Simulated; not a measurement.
**What a change does: single-point calculation on Ga4HN4**

System: Ga4HN4 (slab, 9 atoms in the cell).
Method of run 1: DFT PBE+D3(BJ), scalar-relativistic, plane waves, PAW, PAW set soft_1, spin-polarised.

Text and figures count atoms from 1; the logs count them from 0 in places.

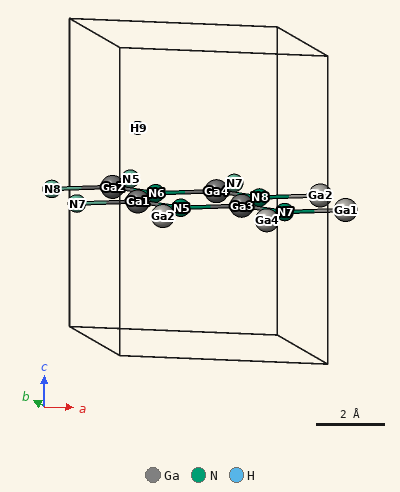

Fig. 1: The structure (ball-and-stick view of the cell of the calculation, with the vacuum cut short, seen slightly off an axis; neighbours outside the cell are drawn fainter; atoms are numbered from 1 in the order of the input).

## Input, run 1
```yaml
crystal:
  lattice:
    - [6.4131457415, -1.0e-10, 0.0]
    - [-3.2065728707, 5.5539471303, 0.0]
    - [0.0, 0.0, 17.1]
  atoms:
    - { symbol: Ga, position: [0.1666666667, 0.3333333333, 0.2339181287] }
    - { symbol: Ga, position: [0.1666666667, 0.8333333333, 0.2339181287] }
    - { symbol: Ga, position: [0.6666666667, 0.3333333333, 0.2339181287] }
    - { symbol: Ga, position: [0.6666666667, 0.8333333333, 0.2339181287] }
    - { symbol: "N", position: [0.3333333333, 0.1666666667, 0.2339181287] }
    - { symbol: "N", position: [0.3333333333, 0.6666666667, 0.2339181287] }
    - { symbol: "N", position: [0.8333333333, 0.1666666667, 0.2339181287] }
    - { symbol: "N", position: [0.8333333333, 0.6666666667, 0.2339181287] }
    - { symbol: H, position: [0.1666666667, 0.3333333333, 0.3625730994], spin: 1.0 }
basis:
  ecutwfc: 420
kpoints:
  mp_grid: { grid: [6, 6, 1] }
hamiltonian:
  xc: pbe
  pseudopotentials: { kind: paw, paw: { folder: soft_1 } }
  dispersion: d3bj
scf:
  occupations: { method: gaussian, width: 0.05 }
output:
  forces: true
  eigenvalues: true
  populations: true
magnetization:
  spin_polarized: true
efield:
  axis: 3
  dipole_correction: true
  ramp_width: 0.04
```

Command:
```bash
dft run input.yaml --threads 1 --pin off --max-ram 3072MiB --backend cpu --events-out ev --progress --plain --runs-dir out
```

Hardware: 1 thread of Intel Xeon (Sapphire Rapids), 32 GiB of memory available, shared host.

## Output, shortened to warnings, some set-up lines, iterations and results (run 1)
```
Basis set: ecut = 420 eV, 11937 PW (Γ), exchange–correlation on 90×90×240 points (8 copies of the dense FFT grid, shifted against one another)
Symmetry: 6 space group operations
k-points: 7 of 36 (time reversal used)
Initial density: superposition of atomic densities (neutral atoms: chi_scale 0, normalization atom)
[...]
SCF iter   1: F=—  HF=-16694.598520 eV  |F-HF|=—  |Δ(HF+E_count)|=         —  Δρ=3.66e-2 (↑3.66e-2 ↓3.56e-2)  dr2=4.12e1  dr2_m=7.35e-3  M=1.000 μB ∫|m|=1.008 μB  β_m=1.00  …
SCF iter   2: F=—  HF=-16683.845380 eV  |F-HF|=—  |Δ(HF+E_count)|=    1.08e1  Δρ=1.12e-2 (↑1.12e-2 ↓1.08e-2)  dr2=2.98e0  dr2_m=4.18e-3  M=1.000 μB ∫|m|=1.031 μB  β_m=1.00  …
SCF iter   3: F=—  HF=-16683.378829 eV  |F-HF|=—  |Δ(HF+E_count)|=   4.67e-1  Δρ=7.43e-3 (↑7.32e-3 ↓7.43e-3)  dr2=6.46e-1  dr2_m=2.12e-3  M=1.000 μB ∫|m|=1.055 μB  β_m=0.30  …
SCF iter   4: F=—  HF=-16683.336748 eV  |F-HF|=—  |Δ(HF+E_count)|=   4.21e-2  Δρ=1.59e-3 (↑1.59e-3 ↓1.37e-3)  dr2=5.89e-2  dr2_m=1.41e-3  M=1.000 μB ∫|m|=1.056 μB  β_m=0.30  …
SCF iter   5: F=—  HF=-16683.335235 eV  |F-HF|=—  |Δ(HF+E_count)|=   1.51e-3  Δρ=7.15e-4 (↑5.91e-4 ↓7.15e-4)  dr2=3.25e-3  dr2_m=1.42e-3  M=1.000 μB ∫|m|=1.060 μB  β_m=0.30  …
[... 9 lines ...]
SCF iter  15: F=—  HF=-16683.342081 eV  |F-HF|=—  |Δ(HF+E_count)|=   5.68e-7  Δρ=5.47e-6 (↑5.47e-6 ↓4.02e-6)  dr2=2.78e-7  dr2_m=5.98e-8  M=1.000 μB ∫|m|=1.080 μB  β_m=0.60  …
SCF iter  16: F=-16683.342081 eV  HF=-16683.342081 eV  |F-HF|=4.48e-8  |Δ(HF+E_count)|=   1.82e-7  Δρ=2.14e-6 (↑1.94e-6 ↓2.14e-6)  dr2=7.30e-8  dr2_m=9.30e-9  M=1.000 μB …
SCF iter  17: F=-16683.342081 eV  HF=-16683.342081 eV  |F-HF|=3.66e-9  |Δ(HF+E_count)|=   4.18e-9  Δρ=6.18e-7 (↑6.18e-7 ↓6.01e-7)  dr2=6.78e-10  dr2_m=1.87e-9  M=1.000 μB …
SCF iter  18: F=-16683.342081 eV  HF=-16683.342081 eV  |F-HF|=1.82e-11  |Δ(HF+E_count)|=   4.53e-9  Δρ=1.71e-7 (↑1.71e-7 ↓1.52e-7)  dr2=8.90e-11  dr2_m=1.17e-10  M=1.000 μB …
SCF 1 converged in 18 iterations: F = -16683.342081 eV  dr2 = 8.90e-11
SCF converged after 18 iterations
Magnetization: 1.0000 μB (37.0000 up, 36.0000 down)
Absolute magnetization: 1.0810 μB (∫|ρ↑−ρ↓|, with the PAW one-centre terms)
Spin contamination: 0.0049 ħ² per cell (⟨S²⟩ above its minimum at these occupations)
Per-site moments (μB) at R_I (Å): [(0.0016892740201270681, 0.7636677304135681), (0.0008680599050745469, 0.7636677304135681), (0.0008680599050744577, 0.7636677304135681), (0.0008680599050745015, 0.7636677304135681), (0.057763432758144724, 0.7636677304135681), (0.05776343275814475, …
Free energy (F): -16683.342081 eV
Harris-Foulkes:  -16683.342081 eV  (|F-HF|=1.82e-11)
Internal energy: -16683.342081 eV  (E = F + TS)
E sigma→0 (E₀):  -16683.342081 eV
Fermi energy:    -2.594840 eV
Dipole field:    D = -0.017440 V/Å  (p = -0.058701 e·Å, saw-weighted, corrected)
Work function:   Φ+ = 4.9811 eV   Φ− = 4.6829 eV
Levels:          The Fermi level and band energies are counted from a zero that moves with the ramp; work functions are not
--- Per-component energies (eV) ---
  E_band       = -930.652434
  E_kinetic    = 965.582359
  E_local      = -37057.558229  (includes V_loc(G=0)·N_el)
  E_nonlocal   = -222.883391
  E_hartree    = 18821.269904
  E_xc         = -492.924658
  E_vxc        = -527.370501  (∫ρ·V_xc dr)
  E_paw        = -8490.135427  (= ΣΔE_a)
  E_vpaw       = -1729.602383  (= ΣTr[D̂ρ^β])
  E_aug_tail   = 0.001926  (compensation charges beyond the density's cutoff)
  E_efield     = 0.000512  (sawtooth field / dipole correction)
  E_vefield    = -1.361023  (∫n·V_field dr)
  E_ewald      = 9794.083617
  E_disp       = -0.778694  (pairwise vdW)
  E_smearing   = -0.000000  (= −TS)
  E_closure    = -0.000000  (closes the sum)
  Σ components = -16683.342081   (vs F -16683.342081, Δ=0.00e0)
--- Forces (eV/Å), atoms counted from 1 ---
  atom   1  Ga    -0.00000000    -0.00000000     0.70489505
  atom   2  Ga    -0.01494446    -0.00862819     0.03780347
  atom   3  Ga     0.00000000     0.01725638     0.03780347
  atom   4  Ga     0.01494446    -0.00862819     0.03780347
  atom   5  N      0.15613007    -0.09014174    -0.16563252
  atom   6  N      0.00000000     0.18028347    -0.16563252
  atom   7  N     -0.15613007    -0.09014174    -0.16563252
  atom   8  N      0.00000000    -0.00000000    -0.02843984
  atom   9  H      0.00000000     0.00000000    -0.29296070
  max |Σ_I F_I| component: 7.35e-6 eV/Å
--- Löwdin populations: 9 sites ---
  site symbol       q [e]    m [muB]
     0     Ga     12.1947    -0.0243
     1     Ga     12.1212    -0.0021
     2     Ga     12.1212    -0.0021
[...]
```

Run 2 used a changed input.

## The two runs side by side

```tsv
quantity	run 1	run 2
outcome	converged	converged
free energy per atom (eV)	−1853.7047	−1853.7027
gap on the mesh (eV)	1.10	1.26
net moment of the cell (μB)	1.00	1.00
absolute moment of the cell (μB)	1.08	1.08
work function (eV)	4.98	4.95
largest force (eV/Å)	0.705	0.604
SCF iterations	18	18
irreducible k-points	7	20
plane waves at Γ	11937	11937
wall time (shared host)	46 s	2.3 min
```

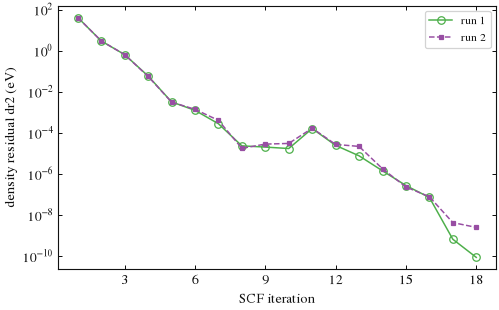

Fig. 2: Convergence of the two runs: density residual dr2 against the SCF iteration. Run 1 takes 18 iterations in all, and run 2 takes 18.

Which change of the input explains these differences?

The change (lines with − go, lines with + come):
```diff
-    - { symbol: H, position: [0.1666666667, 0.3333333333, 0.3625730994], spin: 1.0 }
+    - { symbol: H, position: [0.1666666667, 0.4166666667, 0.3625730994], spin: 1.0 }
```

With the same functional and potentials, run 2 lies 2.0 meV per atom higher. The gap on the mesh goes from 1.10 to 1.26 eV. The largest force goes from 0.705 to 0.604 eV/Å. The work function goes from 4.98 to 4.95 eV. The number of SCF iterations is the same. The irreducible k-points go from 7 to 20. On the same kind of shared host run 2 took about 3 times as long.

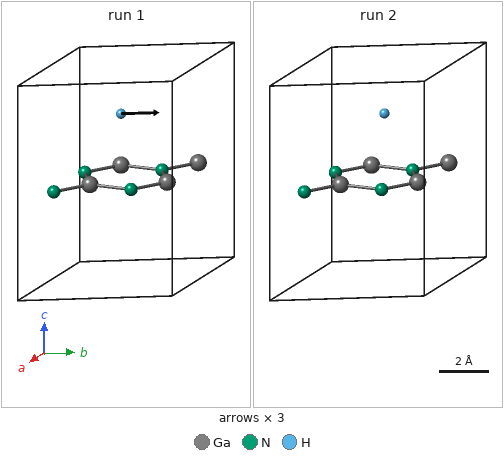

Fig. 3: The two input geometries at one scale (ball-and-stick view of the cell of the calculation, with the vacuum cut short, seen slightly off an axis). The black arrows on the first give the shifts of the atoms relative to the cell, magnified 3 times. The largest move is that of the H atom, 0.53 Å. Ga and N stay in place. The cell stays as it was.

## Output, shortened to warnings, some set-up lines, iterations and results (run 2)
```
Basis set: ecut = 420 eV, 11937 PW (Γ), exchange–correlation on 90×90×240 points (8 copies of the dense FFT grid, shifted against one another)
Symmetry: 1 space group operations
k-points: 20 of 36 (time reversal used)
Initial density: superposition of atomic densities (neutral atoms: chi_scale 0, normalization atom)
[...]
SCF iter   1: F=—  HF=-16694.571102 eV  |F-HF|=—  |Δ(HF+E_count)|=         —  Δρ=3.66e-2 (↑3.66e-2 ↓3.56e-2)  dr2=4.12e1  dr2_m=7.21e-3  M=1.000 μB ∫|m|=1.008 μB  β_m=1.00  …
SCF iter   2: F=—  HF=-16683.834205 eV  |F-HF|=—  |Δ(HF+E_count)|=    1.07e1  Δρ=1.12e-2 (↑1.12e-2 ↓1.09e-2)  dr2=2.99e0  dr2_m=4.38e-3  M=1.000 μB ∫|m|=1.031 μB  β_m=1.00  …
SCF iter   3: F=—  HF=-16683.361867 eV  |F-HF|=—  |Δ(HF+E_count)|=   4.72e-1  Δρ=7.42e-3 (↑7.33e-3 ↓7.42e-3)  dr2=6.47e-1  dr2_m=2.19e-3  M=1.000 μB ∫|m|=1.053 μB  β_m=0.30  …
SCF iter   4: F=—  HF=-16683.318912 eV  |F-HF|=—  |Δ(HF+E_count)|=   4.30e-2  Δρ=1.57e-3 (↑1.57e-3 ↓1.32e-3)  dr2=5.61e-2  dr2_m=1.46e-3  M=1.000 μB ∫|m|=1.053 μB  β_m=0.30  …
SCF iter   5: F=—  HF=-16683.317256 eV  |F-HF|=—  |Δ(HF+E_count)|=   1.66e-3  Δρ=7.25e-4 (↑6.00e-4 ↓7.25e-4)  dr2=3.17e-3  dr2_m=1.49e-3  M=1.000 μB ∫|m|=1.057 μB  β_m=0.30  …
[... 9 lines ...]
SCF iter  15: F=—  HF=-16683.324092 eV  |F-HF|=—  |Δ(HF+E_count)|=   1.22e-6  Δρ=6.47e-6 (↑6.47e-6 ↓4.34e-6)  dr2=2.36e-7  dr2_m=9.22e-8  M=1.000 μB ∫|m|=1.075 μB  β_m=0.59  …
SCF iter  16: F=-16683.324092 eV  HF=-16683.324092 eV  |F-HF|=3.62e-8  |Δ(HF+E_count)|=   3.39e-7  Δρ=2.36e-6 (↑2.36e-6 ↓2.25e-6)  dr2=7.92e-8  dr2_m=1.41e-8  M=1.000 μB …
SCF iter  17: F=-16683.324092 eV  HF=-16683.324092 eV  |F-HF|=7.93e-10  |Δ(HF+E_count)|=   1.85e-8  Δρ=7.76e-7 (↑7.37e-7 ↓7.76e-7)  dr2=4.37e-9  dr2_m=2.34e-9  M=1.000 μB …
SCF iter  18: F=-16683.324092 eV  HF=-16683.324092 eV  |F-HF|=1.24e-9  |Δ(HF+E_count)|=   3.71e-9  Δρ=4.46e-7 (↑4.46e-7 ↓4.19e-7)  dr2=2.56e-9  dr2_m=5.64e-10  M=1.000 μB …
SCF 1 converged in 18 iterations: F = -16683.324092 eV  dr2 = 2.56e-9
SCF converged after 18 iterations
Magnetization: 1.0000 μB (37.0000 up, 36.0000 down)
Absolute magnetization: 1.0753 μB (∫|ρ↑−ρ↓|, with the PAW one-centre terms)
Spin contamination: 0.0050 ħ² per cell (⟨S²⟩ above its minimum at these occupations)
Per-site moments (μB) at R_I (Å): [(0.001001706884743425, 0.7636677301123767), (0.0006996450109728252, 0.763667730112377), (0.00038188499469922157, 0.763667730112377), (0.0013431538510185268, 0.763667730112377), (0.022739484915501935, 0.7636677301123767), (0.0945736226692504, 0.763667730112377), …
Free energy (F): -16683.324092 eV
Harris-Foulkes:  -16683.324092 eV  (|F-HF|=1.24e-9)
Internal energy: -16683.324092 eV  (E = F + TS)
E sigma→0 (E₀):  -16683.324092 eV
Fermi energy:    -2.543843 eV
Dipole field:    D = -0.019409 V/Å  (p = -0.065331 e·Å, saw-weighted, corrected)
Work function:   Φ+ = 4.9506 eV   Φ− = 4.6187 eV
Levels:          The Fermi level and band energies are counted from a zero that moves with the ramp; work functions are not
--- Per-component energies (eV) ---
  E_band       = -931.766440
  E_kinetic    = 965.539857
  E_local      = -37055.078144  (includes V_loc(G=0)·N_el)
  E_nonlocal   = -222.928045
  E_hartree    = 18819.552297
  E_xc         = -492.914998
  E_vxc        = -527.353717  (∫ρ·V_xc dr)
  E_paw        = -8490.103061  (= ΣΔE_a)
  E_vpaw       = -1729.537371  (= ΣTr[D̂ρ^β])
  E_aug_tail   = 0.001992  (compensation charges beyond the density's cutoff)
  E_efield     = 0.000634  (sawtooth field / dipole correction)
  E_vefield    = -1.514600  (∫n·V_field dr)
  E_ewald      = 9793.384510
  E_disp       = -0.779134  (pairwise vdW)
  E_smearing   = -0.000000  (= −TS)
  E_closure    = 0.000000  (closes the sum)
  Σ components = -16683.324092   (vs F -16683.324092, Δ=0.00e0)
--- Forces (eV/Å), atoms counted from 1 ---
  atom   1  Ga    -0.00421539    -0.08979262     0.59768309
  atom   2  Ga    -0.10497126     0.08828580     0.04213110
  atom   3  Ga    -0.02385873    -0.01540926     0.03650829
  atom   4  Ga     0.10704708     0.06086173     0.04298837
  atom   5  N      0.09676146    -0.07113034    -0.11475692
  atom   6  N      0.01102256     0.17244031    -0.16809908
  atom   7  N     -0.12486436    -0.10557388    -0.15502931
  atom   8  N     -0.00455700     0.00513253    -0.02960267
  atom   9  H      0.04763506    -0.04481145    -0.25179828
  max |Σ_I F_I| component: 2.46e-5 eV/Å
--- Löwdin populations: 9 sites ---
  site symbol       q [e]    m [muB]
     0     Ga     12.1826    -0.0210
     1     Ga     12.1210    -0.0027
     2     Ga     12.1224    -0.0018
     3     Ga     12.1203     0.0006
[...]
```
